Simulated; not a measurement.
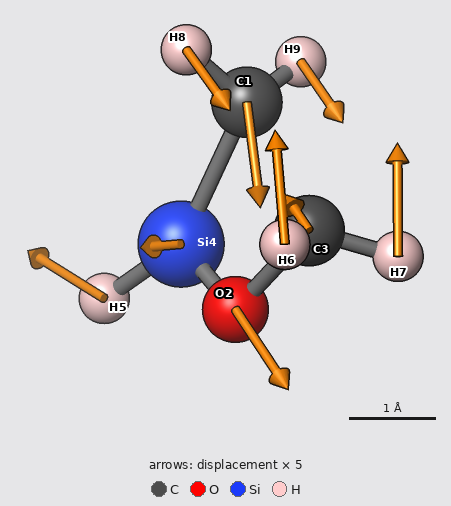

A relaxation of C₂H₅OSi (charge +1). The starting structure is drawn; orange arrows show the displacements, magnified 5 times. The two geometries are superimposed by the best rigid fit.

The picture is a ball-and-stick view, seen from a free direction.

It is one of the separated reactants of a reaction.

All numbers below come from RKS PBE-D4/def2-SVP. Settings: force threshold 0.03 eV/Å; at most 250 steps.

**Describe the change and its energy.**

The atom that moves furthest after the best rigid fit is H5 (0.30 Å). Largest moves by element: H 0.30 Å, O 0.28 Å, C 0.26 Å, Si 0.14 Å. Near-neighbour distances that change, for instance: O2–Si4 1.258 → 1.640 Å, C1–C3 1.920 → 1.560 Å, Si4–H5 1.420 → 1.495 Å, C1–Si4 1.930 → 1.857 Å. New bonds form: C1–C3 (1.92 → 1.56 Å). Bond angles that change, for instance: C3–O2–Si4 105.1° → 91.9°, C1–Si4–O2 96.4° → 84.7°, O2–Si4–H5 116.2° → 124.8°. Over 6 geometry steps the energy falls by 615.1 kJ/mol. The largest force component goes from 37 to 0.027 eV/Å.

Cost: the run behind this (9 atoms in its input) took 10 s of wall time on 2 threads of Arm Neoverse V2. The command was `dft run in.yaml --threads 2 --pin off --events-out ev --progress --plain --max-ram 4352MiB`. The host was shared, and the program was a development build.
